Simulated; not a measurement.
# Formation energy of S_i in MgS

An S interstitial, placed in a void with 4 neighbours (S_i) in MgS (F4̄3m), in a supercell of 54 atoms. The energies are r²SCAN results of an electronic-structure code. Zero on the horizontal axis is the valence edge.

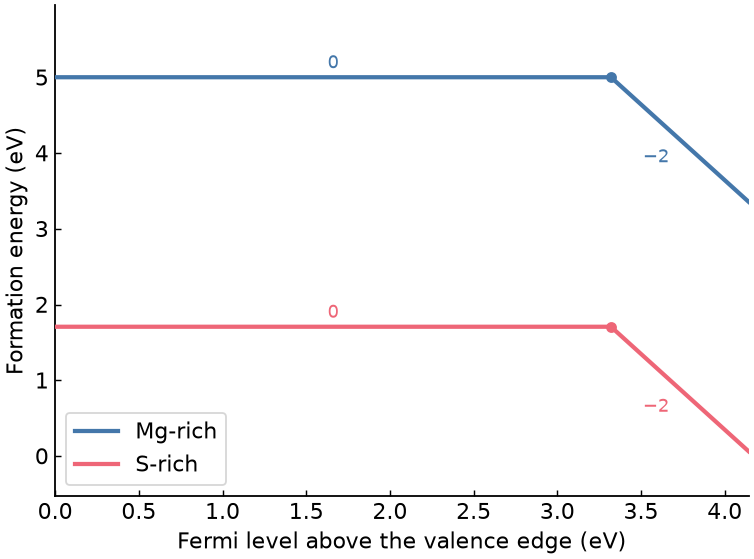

From the valence edge to the conduction edge the lowest charge state goes 0 → −2. The transition level is ε(0/−2) = 3.32 eV, counted from the valence edge. −1 is never the lowest state: the defect goes from 0 straight to −2, which is called negative-U behaviour. Going from Mg-rich to S-rich conditions lowers all formation energies by 3.29 eV and leaves the transition levels where they are. Compounds other than the host aren't considered in these limits. Charge states from +1 to −2 were run. Only this site was run; in some charge states another one may be lower. The corrections for finite cell size reach 0.87 eV. The gap is 4.14 eV in r²SCAN, as a rule still less than the measured one. Whether MgS takes this structure at room conditions isn't tested here.

Values given without a source come from calculations.

Wall times in the study that this comes from, which may hold more runs than are used here, all on 4 threads of Arm Neoverse V1, shared host:

| run | level | formula | atoms | charge | k-mesh | cutoff | runs | wall time |
| --- | --- | --- | --- | --- | --- | --- | --- | --- |
| relaxation of atoms | r2SCAN | Mg27S28 | 55 | -2 | 1×1×1 | 500 eV | 1 | 2.6 min |
| relaxation of atoms | r2SCAN, spin-polarised | Mg27S28 | 55 | -1 | 1×1×1 | 500 eV | 1 | 11 min |
| relaxation of atoms | r2SCAN | Mg27S28 | 55 | 0 | 1×1×1 | 500 eV | 1 | 11 min |
| relaxation of atoms | r2SCAN, spin-polarised | Mg27S28 | 55 | +1 | 1×1×1 | 500 eV | 1 | 8.4 min |
| relaxation of atoms | r2SCAN, spin-polarised | Mg27S28 | 55 | 0 | 1×1×1 | 500 eV | 1 | 9.1 min |
| relaxation of atoms and bands | r2SCAN | MgS | 2 | 0 | 3×3×3 | 500 eV | 1 | 4.1 s |
| SCF, from a saved state | r2SCAN | Mg27S28 | 55 | -2 | 2×2×2 | 500 eV | 1 | 3 min |
| SCF, from a saved state | r2SCAN | Mg27S28 | 55 | 0 | 2×2×2 | 500 eV | 4 | 3.1 to 6.4 min each |
| SCF and fields at the nuclei, from a saved state | r2SCAN, spin-polarised | Mg27S28 | 55 | -1 | 2×2×2 | 500 eV | 1 | 7.1 min |
| SCF and fields at the nuclei, from a saved state | r2SCAN, spin-polarised | Mg27S28 | 55 | +1 | 2×2×2 | 500 eV | 1 | 7.3 min |
| SCF and fields at the nuclei, from a saved state | r2SCAN, spin-polarised | Mg27S28 | 55 | 0 | 2×2×2 | 500 eV | 1 | 7.7 min |
| SCF and bands | r2SCAN | MgS | 2 | 0 | 6×6×6 | 500 eV | 1 | 3.9 s |
| place-levels (post-processing) | r2SCAN | Mg27S28 | 55 | 0 | – | – | 1 | 0.53 s |

Each time is that of one step. Some steps read the files of earlier runs, which need not all be listed here.
